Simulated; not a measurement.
## Electronic structure of C2H8BIn (SMILES C[BH2-][In+][CH3]) in real space

```xyz
12

C     1.3376    2.9012   -1.2130
C    -1.6878   -1.9027   -1.1041
B     1.3644    1.3100   -1.1848
In   -0.6142    0.0492   -1.1358
H     2.3848    3.2595   -1.2371
H     0.8741    3.3525   -0.3211
H     0.8436    3.3211   -2.1039
H     1.7216    0.7365   -0.1579
H     1.6850    0.7000   -2.2034
H    -1.8649   -2.2579   -2.1328
H    -2.6604   -1.7960   -0.5963
H    -1.0913   -2.6595   -0.5682
```

Geometry: B3LYP-D3(BJ)/def2-SVP; core potentials replace the inner electrons of In.

Method: isolated molecule in a Gaussian basis; Kohn-Sham density functional theory, functional PBE0.

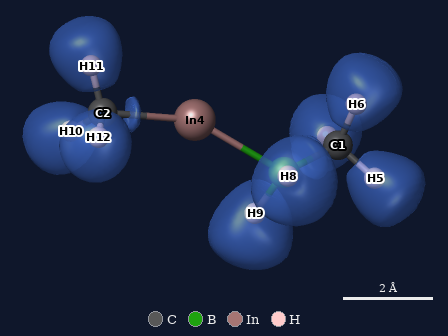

Figure 1. Isosurface of the ELF at 0.85 (blue), seen at a tilt. Only the valence region is drawn (cores and ρ < 0.01 e/Å³ removed).

Q: What do the ELF domains correspond to?

A: The surface consists of one region between bonded B–C atoms (shared pairs), eight regions around hydrogen nuclei and one lobe of the valence shell of C pointing towards In (polar bonds).


C–B (1.59 Å): the ELF peaks at about 0.95 between the atoms (localised, covalent bonding). C–In (2.23 Å): the ELF peaks at about 0.90 in the valence shell of C, 0.7 Å from its nucleus, and drops to about 0.20 between the two atoms.

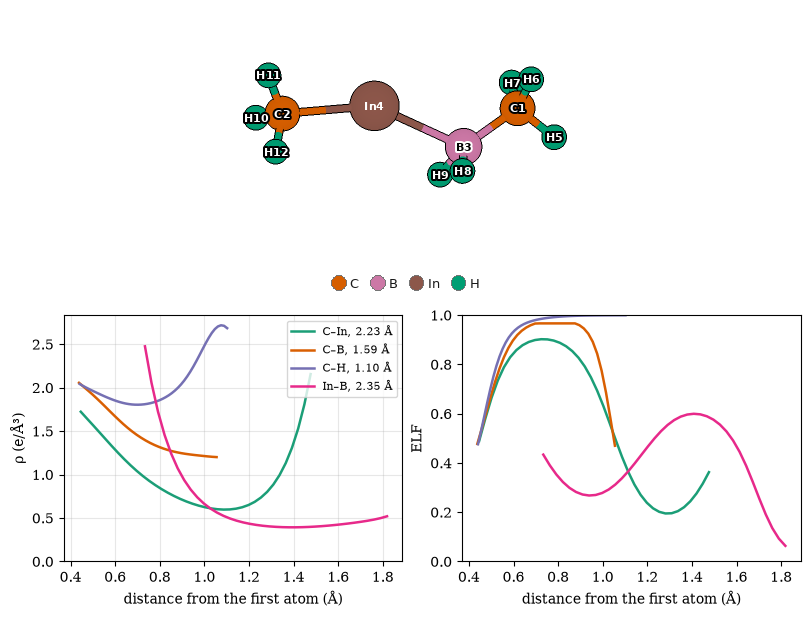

Figure 2. Electron density and ELF along straight lines between neighbouring atoms. The curves leave out the atomic cores. The structure is drawn too.

Q: What can be read from the curves?

A: C–In (2.23 Å): ρ is about 0.6 e/Å³ halfway; the ELF peaks at about 0.90 in the valence shell of C, 0.7 Å from its nucleus, and drops to about 0.20 between the two atoms.
C–B (1.59 Å): the density is about 1.3 e/Å³ at the midpoint; the ELF peaks at about 0.95 between the atoms, as expected for localised, covalent bonding.
C–H (1.10 Å): ρ is about 1.9 e/Å³ halfway; the ELF climbs to about 1 towards the hydrogen, as it does in any bond to H; an ordinary covalent bond to hydrogen.
In–B (2.35 Å): the density is about 0.45 e/Å³ at the midpoint, with its minimum of 0.39 e/Å³ about 1.4 Å from In; the ELF peaks at about 0.60 in the valence shell of B, 0.9 Å from its nucleus, and is about 0.45 at the midpoint.

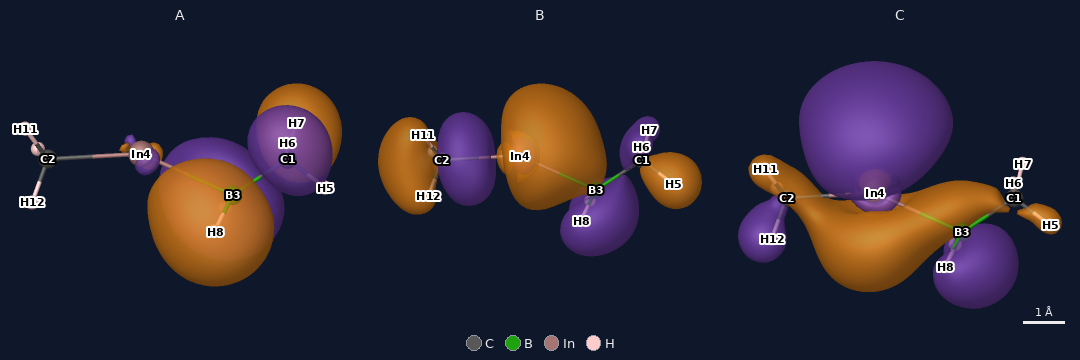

Figure 3. Three frontier orbitals at ±0.06 Å⁻³ᐟ² (orange and purple are the two phases), in no order.

Q: Order the three orbitals by energy and name them.

A: A is the HOMO−1 (−8.32 eV). By Hirshfeld shares it lies mainly on B3 (about 30 %), H8 (about 20 %), H9 (about 20 %) and C1 (about 10 %). B is the HOMO (−6.09 eV). It lies mainly on In4 (about 35 %), C2 (about 25 %) and B3 (about 20 %). C is the LUMO (−1.70 eV). It lies mainly on In4 (about 70 %) and B3 (about 15 %).

Q: What is the HOMO–LUMO gap?

A: 4.39 eV between the orbital energies.

The run behind this (12 atoms in its input) needed 9.9 s on 2 threads of Arm Neoverse V1. Launch command: `dft run input.yaml --threads 2 --pin off --max-ram 4350MiB --events-out events.jsonl --progress --plain --runs-dir runs`. The host was shared, so the time is rough. The program was a development build.
